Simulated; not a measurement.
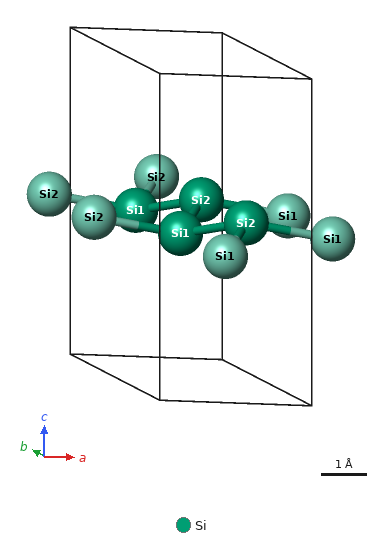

Fig. 1: The input geometry (ball-and-stick view of the 1 × 2 repeat of the cell, with the vacuum cut short, seen slightly off an axis; neighbours outside the cell are drawn fainter; atoms are numbered from 1 in the order of the input). An atom can appear more than once, as a periodic image.

**Si: single-point calculation**

The run: single-point calculation of Si (slab, 2 atoms in the cell). Method and program: DFT PBE, scalar-relativistic, plane waves, PAW, no spin polarisation.

Figures and captions count atoms from 1; the log counts them from 0 in places.

### Input file
```yaml
crystal:
  lattice:
    - [3.525889, 0.0, 0.0]
    - [-1.762945, 3.05351, 0.0]
    - [0.0, 0.0, 18.0]
  atoms:
    - { symbol: Si, position: [0.33333333, 0.66666667, 0.5] }
    - { symbol: Si, position: [0.66666667, 0.33333333, 0.52550533] }
  periodic: [true, true, false]
basis:
  ecutwfc: 420
kpoints:
  mp_grid: { grid: [6, 6, 1] }
hamiltonian:
  xc: pbe
scf:
  occupations: { method: gaussian, width: 0.1 }
output:
  forces: true
  stress: true
  eigenvalues: true
```

Launched with:
```bash
dft run input.yaml --threads 4 --pin off --max-ram 11264MiB --backend cpu --events-out ev --progress --plain --runs-dir out
```

### The program's output
```
Warning: crystal.periodic: the lattice vector that does not repeat stood 0.000° off the slab's normal, 18.000 Å along it as the deck builds it. The run solves the slab on a vector along the normal, 24.718 Å long, with every atom where it was (on the deck's vector they left 17.54 Å outside them, and the widest stretch free of ions among them is 0.46 Å). A fractional position that the run reports is one of the run's cell, which starts as this one, and not of the deck's: it goes into a deck with that cell's vectors. The slab on that cell runs as it stands in a deck that lists each atom with its symbol and moment, types crystal.periodic and leaves out crystal.checkpoint, crystal.saddle_side, crystal.structure_sha256, crystal.space_group, crystal.setting, crystal.reduce_to_primitive, crystal.supercell, crystal.defects and each atom's wyckoff. Where those keys changed the vectors of the plane, lay the indices of each lattice_plane and lattice_line anew on these rows. Along the normal they count this vector already. An outside_sphere can name other atoms there (type this run's as sites). In the order of the run's atom list the slab is: crystal.lattice: [[3.525889, 0.0, 0.0], [-1.762945, 3.05351, 0.0], [0.0, -0.0, 24.71819188]]; position: [0.3333333299999999, 0.6666666699999999, 0.36410430195268806]; position: [0.6666666700000001, 0.3333333299999999, 0.3826775027041339];
crystal.periodic: the lattice vector that does not repeat stood 0.000° off the slab's normal, 18.000 Å along it as the deck builds it. The run solves the slab on a vector along the normal, 24.718 Å long, with every atom where it was (on the deck's vector they left 17.54 Å outside them, and the widest stretch free of ions among them is 0.46 Å). A fractional position that the run reports is one of the run's cell, which starts as this one, and not of the deck's: it goes into a deck with that cell's vectors. The slab on that cell runs as it stands in a deck that lists each atom with its symbol and moment, types crystal.periodic and leaves out crystal.checkpoint, crystal.saddle_side, crystal.structure_sha256, crystal.space_group, crystal.setting, crystal.reduce_to_primitive, crystal.supercell, crystal.defects and each atom's wyckoff. Where those keys changed the vectors of the plane, lay the indices of each lattice_plane and lattice_line anew on these rows. Along the normal they count this vector already. An outside_sphere can name other atoms there (type this run's as sites). In the order of the run's atom list the slab is: crystal.lattice: [[3.525889, 0.0, 0.0], [-1.762945, 3.05351, 0.0], [0.0, -0.0, 24.71819188]]; position: [0.3333333299999999, 0.6666666699999999, 0.36410430195268806]; position: [0.6666666700000001, 0.3333333299999999, 0.3826775027041339];
Engine: dft, x86_64-unknown-linux-gnu
Pseudopotentials: kind: paw
Pseudopotential: Si, paw, valence charge 4, recommended cutoff 420 eV (normal), Si.paw
Functional definition: PBE
  parameter kappa = 0.804
  parameter beta = 0.06672455060314922
  exchange = pbe_x(kappa = kappa, mu = beta*pi^2/3)
  correlation = pbe_c(beta = beta)
Crystal: 2 atoms, lattice volume = 266.124 Å³
Basis set: ecut = 420 eV, 5177 PW (Γ), exchange–correlation on 48×48×360 points (8 copies of the dense FFT grid, shifted against one another)
Bands: 8, of which v1, the nominal top of the filled ones, is band 4 counted from 1 (3 counted from 0)
Symmetry: 12 space group operations
Space group: P-3m1 (ITA 164), of the structure as read, at distance tolerance 6.4e-5 Å
k-points: 7 of 36
Non-local potential: Si, projectors of the file, l = 0: 2, l = 1: 2, l = 2: 2
PAW form: soft (Blöchl's): semilocal exchange-correlation on the pseudo side does not see the compensation charge
PAW one-centre angular grid: Si, 110 points (default); XC on 64 Gauss nodes
Initial density: superposition of atomic densities (neutral atoms: chi_scale 0, normalization atom), corrected by the library's trained network
Initial wavefunctions: pseudopotential atomic-orbital guess
Functional: x = pbe(κ = 0.804, μ = 0.2195149727645171), c = pbe(β = 0.06672455060314922)
SCF iter   1: F=—  HF=-1269.430767 eV  |F-HF|=—  |Δ(HF+E_count)|=         —  Δρ=1.02e-3  dr2=6.92e-3  ethr=1.77e-3  ⟨swp⟩=11.4  Hψ=758  notcnv=0
preconditioner: auto → LDOS  [metal: Δε(μ)=0.000 eV  Ē_g=9.103 eV  σ=0.100 eV  W_gap=0.00  n_scr=10 (ndim 8)  ℏωp=6.4 eV  f_vac=0.782  D(μ)=1.25/eV (n_scr^D=6)  β→1.0]
SCF iter   2: F=—  HF=-1269.433101 eV  |F-HF|=—  |Δ(HF+E_count)|=   2.33e-3  Δρ=4.08e-4  dr2=4.14e-4  ethr=8.65e-5  ⟨swp⟩=3.4  Hψ=183  notcnv=0
SCF iter   3: F=—  HF=-1269.433225 eV  |F-HF|=—  |Δ(HF+E_count)|=   1.25e-4  Δρ=8.79e-5  dr2=6.63e-5  ethr=5.17e-6  ⟨swp⟩=2.6  Hψ=100  notcnv=0
SCF iter   4: F=—  HF=-1269.433191 eV  |F-HF|=—  |Δ(HF+E_count)|=   3.41e-5  Δρ=3.50e-5  dr2=8.95e-6  ethr=8.29e-7  ⟨swp⟩=2.6  Hψ=97  notcnv=0
SCF iter   5: F=—  HF=-1269.433200 eV  |F-HF|=—  |Δ(HF+E_count)|=   8.33e-6  Δρ=6.71e-6  dr2=3.34e-7  ethr=1.12e-7  ⟨swp⟩=2.9  Hψ=94  notcnv=0
SCF iter   6: F=-1269.433200 eV  HF=-1269.433200 eV  |F-HF|=1.68e-8  |Δ(HF+E_count)|=   6.85e-7  Δρ=1.01e-6  dr2=6.88e-9  ethr=1.25e-9  ⟨swp⟩=14.1  Hψ=479  notcnv=0
SCF 1 converged in 6 iterations: F = -1269.433200 eV  dr2 = 6.88e-9
  greatest PAW one-centre occupation: 0.680 electrons in one spin orbital (limit 2), on the Si atom at site 1 (counted from 0), in its partial waves of l = 0
SCF converged after 6 iterations
Free energy (F): -1269.433200 eV
Harris-Foulkes:  -1269.433200 eV  (|F-HF|=1.68e-8)
Internal energy: -1269.426931 eV  (E = F + TS)
E sigma→0 (E₀):  -1269.430066 eV
Entropy (-TS):   -0.006269 eV (-3.134 meV/atom)
Fermi energy:    -4.373866 eV
--- Per-component energies (eV) ---
  E_band       = -77.132945
  E_kinetic    = 85.792746
  E_local      = -2974.578464  (includes V_loc(G=0)·N_el)
  E_nonlocal   = 56.613096
  E_hartree    = 1428.012562
  E_xc         = -112.127070
  E_vxc        = -95.496886  (∫ρ·V_xc dr)
  E_paw        = -1026.323767  (= ΣΔE_a)
  E_vpaw       = -5.484958  (= ΣTr[D̂ρ^β])
  E_aug_tail   = 0.000012  (compensation charges beyond the density's cutoff)
  E_ewald      = 1273.183953
  E_smearing   = -0.006269  (= −TS)
  E_closure    = -0.000000  (closes the sum)
  Σ components = -1269.433200   (vs F -1269.433200, Δ=0.00e0)
--- Forces (eV/Å), atoms counted from 1 ---
  atom   1  Si    -0.00000000     0.00000000    -1.35793712
  atom   2  Si     0.00000000    -0.00000000     1.35793712
  max |Σ_I F_I| component: 1.85e-17 eV/Å
--- 2D stress c σ (N/m, compression-positive) ---
       15.399858       0.000000       0.000000
       -0.000000      15.399858       0.000000
        0.000000       0.000000       0.000000
  P = ½ c Tr σ = 15.3999 N/m
--- Band table (eV; the first three rows and the last of 7) ---
  k-point 0: bands = ["-16.6074", "-8.3135", "-5.1548", "-5.1548", "-2.1849", "-0.8777", "-0.8777", "-0.3200"]
  k-point 1: bands = ["-16.2066", "-7.9441", "-7.1110", "-5.8040", "-1.8682", "-1.4806 (-1.4806°)", "0.1472", "0.5164"]
  k-point 2: bands = ["-15.0420", "-10.1264", "-6.7900", "-6.6411", "-2.5335", "-2.0885", "0.0208", "1.4791"]
  k-point 6: bands = ["-12.4937", "-12.4937", "-9.6174", "-4.3739", "-4.3739", "-0.6143", "1.9218", "2.5915"]
  ° read free of the cell's end (the report's vacuum.weakly_bound_levels)
```

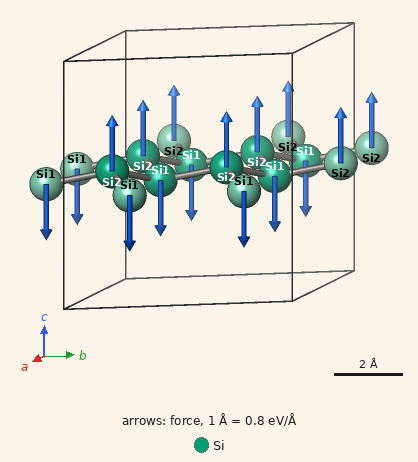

Fig. 2: Forces on the atoms as blue arrows (ball-and-stick view of the 2 × 2 repeat of the cell, with the vacuum cut short, seen slightly off an axis; neighbours outside the cell are drawn fainter; atoms are numbered from 1 in the order of the input). The largest act on Si1, Si2 (1.36 eV/Å). The geometry is not a stationary point of this energy.

### Summary

| quantity | value |
| --- | --- |
| outcome | converged |
| electrons treated | 8 |
| free energy | −1269.4332 eV |
| Fermi energy | −4.374 eV |
| gap on the k-point mesh | none (metallic) |
| largest force (length of the vector) | 1.358 eV/Å |
| hardware | 4 threads of Intel Xeon (Granite Rapids), 32 GiB of memory available, shared host |
| peak memory | 0.46 GiB |
